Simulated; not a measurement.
## Geometry relaxation, with input and output: Li$_{2}$ZnSn (part 1 of 2)

The run: geometry relaxation of Li$_{2}$ZnSn (4 atoms in the cell). Method and program: DFT PBE, scalar-relativistic, plane waves, PAW, no spin polarisation.

The structure was made by swapping elements on the sites of another compound; it need not be a known phase. It belongs to a series of runs on one base structure; here: layered alpha-NaFeO2 type (R-3m, No. 166).

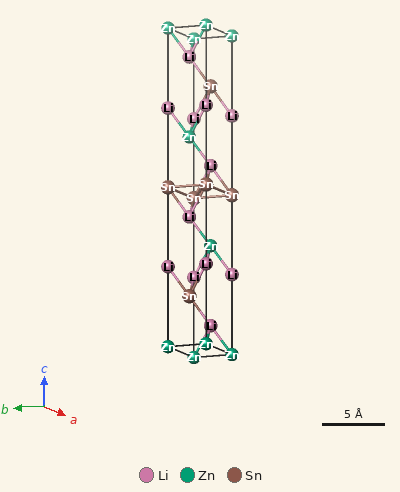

The starting structure (ball-and-stick view of the cell 3 times as large as that of the calculation, set on its symmetry axes, seen at an oblique angle). An atom can appear more than once, as a periodic image.

Key numbers

| quantity | value |
| --- | --- |
| outcome | converged |
| space group (tolerance 0.01 Å) | R-3m (166) |
| electrons treated | 32 |
| free energy | −9753.1002 eV |
| Fermi energy | 6.347 eV |
| gap on the k-point mesh | none (metallic) |
| pressure | −0.01 GPa |
| final volume | 78.87 Å³ |
| largest force (length of the vector) at the end | 0.001 eV/Å |
| final cell | a = 9.349 Å, b = 9.349 Å, c = 9.349 Å, α = 19.41°, β = 19.41°, γ = 19.41° |
| hardware | 1 thread of Arm Neoverse V2, 24 GiB of memory available, shared host |
| wall time | 4.5 min |
| peak memory | 0.98 GiB |

The input
```yaml
crystal:
  lattice:
    - [1.5682821531, 0.9054481233, 9.2357939158]
    - [-1.5682821531, 0.9054481233, 9.2357939158]
    - [0.0, -1.8108962466, 9.2357939158]
  atoms:
    - { symbol: Li, position: [0.2510957796, 0.2510957796, 0.2510957796] }
    - { symbol: Li, position: [0.7489042204, 0.7489042204, 0.7489042204] }
    - { symbol: Zn, position: [0.0, 0.0, 0.0] }
    - { symbol: Sn, position: [0.5, 0.5, 0.5] }
basis:
  ecutwfc: 420
kpoints:
  mp_grid: { grid: [18, 18, 18] }
hamiltonian:
  xc: pbe
scf:
  occupations: { method: gaussian, width: 0.1 }
output:
  forces: true
  stress: true
  eigenvalues: true
  write_density: true
  write_potential: true
  elf: true
  volumetric_format: npy
relax:
  adjacent_minimum: "off"
  f_tol: 0.01
  max_steps: 80
  cell: { stress_tol: 0.05 }
```

Launch command:
```bash
dft run input.yaml --threads 1 --pin off --max-ram 2560MiB --backend cpu --events-out ev --progress --plain --runs-dir out
```

Output
```
basis.fft_grid_basis auto: the FFT boxes are laid along the combinations [[1, -1, 0], [0, 1, 0], [0, -1, 1]] of the cell's own vectors, 3.137, 9.412 and 3.137 Å long. The dense box has 24×64×24 points. Along the cell's own vectors, as sized, it would have 64×64×64, 7.11 times as many. Of the 12 symmetry operations that the crystal satisfies within crystal.symmetry.tolerance (time reversal apart; of a slab, those that keep its plane) the dense box along the cell's own vectors carries 12, and the one as laid loses 8 of those. basis.fft_grid_basis: typed keeps the cell's own vectors: state it where this run's energies or levels are differenced outside the engine with another run's, or held beside a run that keeps those vectors. Those combinations have planes normal to reciprocal vector 3, as the cell's own vectors have. Each planar average written beside output.write_density, output.write_potential has a row for each plane of the box: 24. The volumetric files lie along those combinations, not along the cell's own vectors: a cube or XSF file states them, and fields.json those of NumPy files.
Engine: dft, aarch64-unknown-linux-gnu
Pseudopotentials: kind: paw
Pseudopotential: Li, paw, valence charge 3, recommended cutoff 420 eV (normal), Li.paw
Pseudopotential: Zn, paw, valence charge 12, recommended cutoff 420 eV (normal), Zn.paw
Pseudopotential: Sn, paw, valence charge 14, recommended cutoff 420 eV (normal), Sn.paw
Functional definition: PBE
  parameter kappa = 0.804
  parameter beta = 0.06672455060314922
  exchange = pbe_x(kappa = kappa, mu = beta*pi^2/3)
  correlation = pbe_c(beta = beta)
Crystal: 4 atoms, lattice volume = 78.689 Å³
Basis set: ecut = 420 eV, 1513 PW (Γ), FFT grids on a1−a2, a2, −a2+a3, exchange–correlation on 48×128×48 points (8 copies of the dense FFT grid, shifted against one another)
Bands: 20, of which v1, the nominal top of the filled ones, is band 16 counted from 1 (15 counted from 0)
Symmetry: 12 space group operations
Space group: R-3m (ITA 166), of the structure as read, at distance tolerance 4.3e-5 Å
k-points: 580 of 5832
Non-local potential: Li, projectors of the file, l = 0: 3, l = 1: 2, l = 2: 1
Non-local potential: Zn, projectors of the file, l = 0: 2, l = 1: 2, l = 2: 3, l = 3: 1
Non-local potential: Sn, projectors of the file, l = 0: 2, l = 1: 2, l = 2: 2, l = 3: 2
PAW form: soft (Blöchl's): semilocal exchange-correlation on the pseudo side does not see the compensation charge
PAW one-centre angular grid: Li, 110 points (default); XC on 64 Gauss nodes
PAW one-centre angular grid: Zn, 590 points (default); XC on 64 Gauss nodes
PAW one-centre angular grid: Sn, 590 points (default); XC on 64 Gauss nodes
Initial density: superposition of atomic densities (neutral atoms: chi_scale 0, normalization atom), corrected by the library's trained network
Initial wavefunctions: pseudopotential atomic-orbital guess
Functional: x = pbe(κ = 0.804, μ = 0.2195149727645171), c = pbe(β = 0.06672455060314922)
SCF iter   1: F=—  HF=-9753.097496 eV  |F-HF|=—  |Δ(HF+E_count)|=         —  Δρ=1.76e-3  dr2=1.86e-2  ethr=1.77e-3  ⟨swp⟩=6.1  Hψ=57406  notcnv=0
preconditioner: auto → Kerker (q_TF=auto, 2.348 Å⁻¹)  [metal: Δε(μ)=0.002 eV  Ē_g=14.101 eV  σ=0.100 eV  W_gap=0.01  n_scr=12 (ndim 8)  ℏωp=22.2 eV  f_vac=0.000  D(μ)=1.81/eV (n_scr^D=4)]
SCF iter   2: F=—  HF=-9753.095046 eV  |F-HF|=—  |Δ(HF+E_count)|=   2.45e-3  Δρ=1.15e-3  dr2=8.16e-3  ethr=5.81e-5  ⟨swp⟩=1.2  Hψ=16339  notcnv=0
SCF iter   3: F=—  HF=-9753.094070 eV  |F-HF|=—  |Δ(HF+E_count)|=   9.76e-4  Δρ=3.89e-4  dr2=8.58e-5  ethr=2.55e-5  ⟨swp⟩=1.6  Hψ=12449  notcnv=0
SCF iter   4: F=—  HF=-9753.094031 eV  |F-HF|=—  |Δ(HF+E_count)|=   3.92e-5  Δρ=1.66e-4  dr2=2.03e-5  ethr=2.68e-7  ⟨swp⟩=2.0  Hψ=19366  notcnv=0
SCF iter   5: F=—  HF=-9753.094026 eV  |F-HF|=—  |Δ(HF+E_count)|=   4.80e-6  Δρ=4.61e-5  dr2=2.16e-6  ethr=6.33e-8  ⟨swp⟩=2.0  Hψ=17689  notcnv=0
SCF iter   6: F=—  HF=-9753.094026 eV  |F-HF|=—  |Δ(HF+E_count)|=   3.08e-7  Δρ=3.11e-5  dr2=6.27e-7  ethr=6.75e-9  ⟨swp⟩=2.4  Hψ=20150  notcnv=0
SCF iter   7: F=—  HF=-9753.094026 eV  |F-HF|=—  |Δ(HF+E_count)|=   1.47e-7  Δρ=3.51e-5  dr2=5.00e-7  ethr=1.96e-9  ⟨swp⟩=2.0  Hψ=19643  notcnv=0
SCF iter   8: F=-9753.094025 eV  HF=-9753.094025 eV  |F-HF|=5.40e-8  |Δ(HF+E_count)|=   3.03e-7  Δρ=9.44e-6  dr2=3.58e-8  ethr=3.13e-10  ⟨swp⟩=6.5  Hψ=71018  notcnv=0
the search or the solves at the SCF's close seem to have found levels that the self-consistency loop had missed (the run counts 2). By its estimate they hold under 1e-12 electrons; where the run keeps them, the occupations were computed again with them
SCF 1 converged in 8 iterations: F = -9753.094025 eV  dr2 = 3.58e-8
  greatest PAW one-centre occupation: 1.000 electrons in one spin orbital (limit 2), on the Li atom at site 1 (counted from 0), in its partial waves of l = 0
relax step   1: F+E_penalty+E_count = -9753.09402541 eV  Δ(F+E_penalty+E_count) = +0.000e0 eV  max|allowed force component| = 1.021e-1 eV/Å  Δτ_max = 0.0000 Å  P = +0.226 GPa  Ω = 78.689 Å³  (8 SCF iters, dr2 threshold 1.00e-7 eV, accepted)
Crystal: 4 atoms, lattice volume = 79.485 Å³
Basis set: ecut = 420 eV, 1543 PW (Γ), FFT grids on a1−a2, a2, −a2+a3, exchange–correlation on 48×128×48 points (8 copies of the dense FFT grid, shifted against one another)
Initial density: handed on by an earlier stage of this run
Initial wavefunctions: those handed on with the density
iter 1 solved again at ethr=5.19e-4 eV; its pass at ethr=3.10e-3 eV (dr2=1.66e-1 eV) is discarded
SCF iter   1: F=—  HF=-9753.117537 eV  |F-HF|=—  |Δ(HF+E_count)|=         —  Δρ=4.13e-3  dr2=1.79e-1  ethr=5.19e-4  ⟨swp⟩=1.0  Hψ=66045  notcnv=0
preconditioner: auto → Kerker (q_TF=auto, 2.344 Å⁻¹)  [metal: Δε(μ)=0.003 eV  Ē_g=14.093 eV  σ=0.100 eV  W_gap=0.02  n_scr=18 (ndim 8)  ℏωp=22.0 eV  f_vac=0.000  D(μ)=1.85/eV (n_scr^D=6)]
SCF iter   2: F=—  HF=-9753.106291 eV  |F-HF|=—  |Δ(HF+E_count)|=   1.12e-2  Δρ=2.62e-3  dr2=7.85e-2  ethr=5.19e-4  ⟨swp⟩=1.0  Hψ=11600  notcnv=0
SCF iter   3: F=—  HF=-9753.097754 eV  |F-HF|=—  |Δ(HF+E_count)|=   8.54e-3  Δρ=1.07e-3  dr2=6.84e-4  ethr=2.45e-4  ⟨swp⟩=1.3  Hψ=11870  notcnv=0
SCF iter   4: F=—  HF=-9753.097564 eV  |F-HF|=—  |Δ(HF+E_count)|=   1.90e-4  Δρ=4.89e-4  dr2=1.84e-4  ethr=2.14e-6  ⟨swp⟩=2.0  Hψ=20290  notcnv=0
SCF iter   5: F=—  HF=-9753.097509 eV  |F-HF|=—  |Δ(HF+E_count)|=   5.53e-5  Δρ=2.27e-4  dr2=6.23e-5  ethr=5.74e-7  ⟨swp⟩=2.0  Hψ=14531  notcnv=0
SCF iter   6: F=—  HF=-9753.097496 eV  |F-HF|=—  |Δ(HF+E_count)|=   1.28e-5  Δρ=5.55e-5  dr2=5.43e-6  ethr=1.95e-7  ⟨swp⟩=2.0  Hψ=16433  notcnv=0
SCF iter   7: F=-9753.097495 eV  HF=-9753.097495 eV  |F-HF|=1.02e-8  |Δ(HF+E_count)|=   1.02e-6  Δρ=1.70e-5  dr2=2.85e-7  ethr=1.25e-9  ⟨swp⟩=7.6  Hψ=84202  notcnv=0
SCF 2 converged in 7 iterations: F = -9753.097495 eV  dr2 = 2.85e-7
relax step   2: F+E_penalty+E_count = -9753.09749512 eV  Δ(F+E_penalty+E_count) = -3.470e-3 eV  max|allowed force component| = 6.633e-2 eV/Å  Δτ_max = 0.0769 Å  P = -0.288 GPa  Ω = 79.485 Å³  energy of the carried Pulay correction = -1.282e-4 eV  (7 SCF iters, dr2 threshold 4.00e-7 eV, accepted)
Crystal: 4 atoms, lattice volume = 79.003 Å³
Basis set: ecut = 420 eV, 1531 PW (Γ), FFT grids on a1−a2, a2, −a2+a3, exchange–correlation on 48×128×48 points (8 copies of the dense FFT grid, shifted against one another)
iter 1 solved again at ethr=8.41e-5 eV; its pass at ethr=3.10e-3 eV (dr2=2.69e-2 eV) is discarded
SCF iter   1: F=—  HF=-9753.103104 eV  |F-HF|=—  |Δ(HF+E_count)|=         —  Δρ=1.58e-3  dr2=2.58e-2  ethr=8.41e-5  ⟨swp⟩=1.0  Hψ=56022  notcnv=0
preconditioner: auto → Kerker (q_TF=auto, 2.347 Å⁻¹)  [metal: Δε(μ)=0.017 eV  Ē_g=14.093 eV  σ=0.100 eV  W_gap=0.10  n_scr=18 (ndim 8)  ℏωp=22.1 eV  f_vac=0.000  D(μ)=1.62/eV (n_scr^D=4)]
SCF iter   2: F=—  HF=-9753.101479 eV  |F-HF|=—  |Δ(HF+E_count)|=   1.62e-3  Δρ=1.03e-3  dr2=1.16e-2  ethr=8.05e-5  ⟨swp⟩=1.0  Hψ=11600  notcnv=0
SCF iter   3: F=—  HF=-9753.100132 eV  |F-HF|=—  |Δ(HF+E_count)|=   1.35e-3  Δρ=3.73e-4  dr2=9.64e-5  ethr=3.64e-5  ⟨swp⟩=1.4  Hψ=11823  notcnv=0
SCF iter   4: F=—  HF=-9753.100125 eV  |F-HF|=—  |Δ(HF+E_count)|=   6.89e-6  Δρ=1.93e-4  dr2=2.66e-5  ethr=3.01e-7  ⟨swp⟩=2.0  Hψ=16026  notcnv=0
SCF iter   5: F=—  HF=-9753.100117 eV  |F-HF|=—  |Δ(HF+E_count)|=   8.16e-6  Δρ=7.88e-5  dr2=8.44e-6  ethr=8.31e-8  ⟨swp⟩=2.0  Hψ=14536  notcnv=0
SCF iter   6: F=—  HF=-9753.100116 eV  |F-HF|=—  |Δ(HF+E_count)|=   1.25e-6  Δρ=2.99e-5  dr2=1.59e-6  ethr=2.64e-8  ⟨swp⟩=2.5  Hψ=16853  notcnv=0
SCF iter   7: F=-9753.100115 eV  HF=-9753.100115 eV  |F-HF|=3.95e-9  |Δ(HF+E_count)|=   2.83e-7  Δρ=5.46e-6  dr2=3.97e-8  ethr=1.01e-9  ⟨swp⟩=10.0  Hψ=90117  notcnv=0
SCF 3 converged in 7 iterations: F = -9753.100115 eV  dr2 = 3.97e-8
relax step   3: F+E_penalty+E_count = -9753.10011522 eV  Δ(F+E_penalty+E_count) = -2.620e-3 eV  max|allowed force component| = 2.308e-3 eV/Å  Δτ_max = 0.0290 Å  P = -0.058 GPa  Ω = 79.003 Å³  energy of the carried Pulay correction = -5.076e-5 eV  (7 SCF iters, dr2 threshold 3.23e-7 eV, accepted)
Crystal: 4 atoms, lattice volume = 78.870 Å³
iter 1 solved again at ethr=9.88e-8 eV; its pass at ethr=3.10e-3 eV (dr2=3.16e-5 eV) is discarded
SCF iter   1: F=—  HF=-9753.100183 eV  |F-HF|=—  |Δ(HF+E_count)|=         —  Δρ=8.63e-5  dr2=3.34e-5  ethr=9.88e-8  ⟨swp⟩=2.0  Hψ=63810  notcnv=0
preconditioner: auto → Kerker (q_TF=auto, 2.347 Å⁻¹)  [metal: Δε(μ)=0.006 eV  Ē_g=14.103 eV  σ=0.100 eV  W_gap=0.04  n_scr=18 (ndim 8)  ℏωp=22.1 eV  f_vac=0.000  D(μ)=1.77/eV (n_scr^D=4)]
SCF iter   2: F=—  HF=-9753.100189 eV  |F-HF|=—  |Δ(HF+E_count)|=   6.01e-6  Δρ=5.66e-5  dr2=1.55e-5  ethr=9.88e-8  ⟨swp⟩=1.0  Hψ=11600  notcnv=0
SCF iter   3: F=—  HF=-9753.100188 eV  |F-HF|=—  |Δ(HF+E_count)|=   9.10e-7  Δρ=8.68e-5  dr2=5.81e-6  ethr=4.85e-8  ⟨swp⟩=2.0  Hψ=15093  notcnv=0
SCF iter   4: F=—  HF=-9753.100185 eV  |F-HF|=—  |Δ(HF+E_count)|=   2.70e-6  Δρ=1.09e-5  dr2=9.83e-8  ethr=1.82e-8  ⟨swp⟩=2.0  Hψ=15853  notcnv=0
SCF iter   5: F=—  HF=-9753.100185 eV  |F-HF|=—  |Δ(HF+E_count)|=   5.49e-9  Δρ=7.27e-6  dr2=3.51e-8  ethr=9.95e-11  ⟨swp⟩=9.4  Hψ=79080  notcnv=0
SCF iter   6: F=-9753.100185 eV  HF=-9753.100185 eV  |F-HF|=1.04e-9  |Δ(HF+E_count)|=   8.37e-9  Δρ=1.15e-6  dr2=1.54e-9  ethr=9.95e-11  ⟨swp⟩=7.5  Hψ=66829  notcnv=0
SCF 4 converged in 6 iterations: F = -9753.100185 eV  dr2 = 1.54e-9
relax step   4: F+E_penalty+E_count = -9753.10018535 eV  Δ(F+E_penalty+E_count) = -7.013e-5 eV  max|allowed force component| = 7.792e-4 eV/Å  Δτ_max = 0.0009 Å  P = -0.006 GPa  Ω = 78.870 Å³  energy of the carried Pulay correction = -2.933e-5 eV  (6 SCF iters, dr2 threshold 3.18e-8 eV, accepted)
Initial wavefunctions: pseudopotential atomic-orbital guess (no wavefunctions were taken with the density)
iter 1 solved again at ethr=1.89e-7 eV; its pass at ethr=3.10e-3 eV (dr2=6.04e-5 eV) is discarded
SCF iter   1: F=—  HF=-9753.100131 eV  |F-HF|=—  |Δ(HF+E_count)|=         —  Δρ=1.09e-4  dr2=2.04e-7  ethr=1.89e-7  ⟨swp⟩=3.0  Hψ=86338  notcnv=0
preconditioner: auto → Kerker (q_TF=auto, 2.347 Å⁻¹)  [metal: Δε(μ)=0.007 eV  Ē_g=14.106 eV  σ=0.100 eV  W_gap=0.04  n_scr=18 (ndim 8)  ℏωp=22.1 eV  f_vac=0.000  D(μ)=1.77/eV (n_scr^D=4)]
SCF iter   2: F=—  HF=-9753.100196 eV  |F-HF|=—  |Δ(HF+E_count)|=   6.50e-5  Δρ=5.50e-5  dr2=5.29e-8  ethr=6.38e-10  ⟨swp⟩=2.1  Hψ=20996  notcnv=0
SCF iter   3: F=—  HF=-9753.100215 eV  |F-HF|=—  |Δ(HF+E_count)|=   1.91e-5  Δρ=2.82e-6  dr2=2.82e-9  ethr=1.65e-10  ⟨swp⟩=2.0  Hψ=20860  notcnv=0
SCF iter   4: F=—  HF=-9753.100215 eV  |F-HF|=—  |Δ(HF+E_count)|=   8.86e-9  Δρ=6.43e-7  dr2=3.49e-10  ethr=8.81e-12  ⟨swp⟩=2.0  Hψ=15558  notcnv=0
SCF iter   5: F=—  HF=-9753.100215 eV  |F-HF|=—  |Δ(HF+E_count)|=   1.10e-9  Δρ=2.51e-7  dr2=1.02e-10  ethr=1.09e-12  ⟨swp⟩=2.0  Hψ=14993  notcnv=0
SCF iter   6: F=-9753.100215 eV  HF=-9753.100215 eV  |F-HF|=1.09e-11  |Δ(HF+E_count)|=  2.36e-11  Δρ=8.29e-8  dr2=1.44e-11  ethr=1.00e-12  ⟨swp⟩=6.0  Hψ=48928  notcnv=0
SCF 5 converged in 6 iterations: F = -9753.100215 eV  dr2 = 1.44e-11
relax step   5: F+E_penalty+E_count = -9753.10021499 eV  Δ(F+E_penalty+E_count) = -2.964e-5 eV  max|allowed force component| = 7.860e-4 eV/Å  Δτ_max = 0.0000 Å  P = -0.007 GPa  Ω = 78.870 Å³  stress off target by 2.07e-2 GPa  SCF on the basis re-selected at this cell (its energy is not comparable with the rows above)  (6 SCF iters)
```

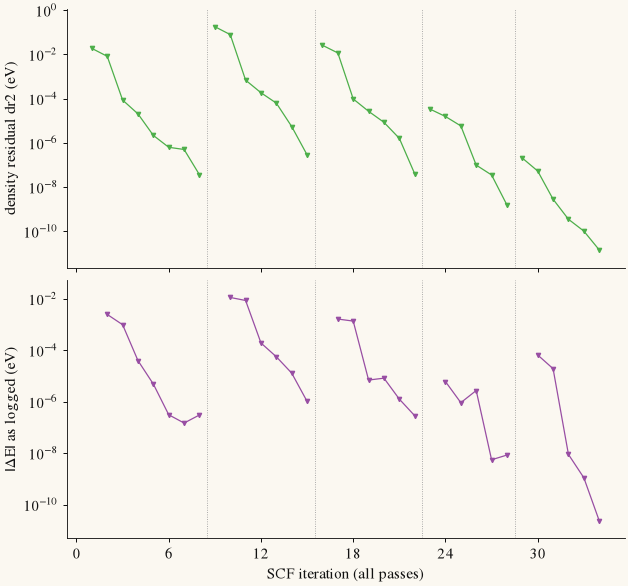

Convergence of the self-consistent field: density residual dr2 and size of the energy change against the SCF iteration. The dotted lines part the SCF passes of the relaxation: geometry steps, rejected trials and re-solves on a re-selected basis. The 5 passes take 6 to 8 iterations each, 34 in all.
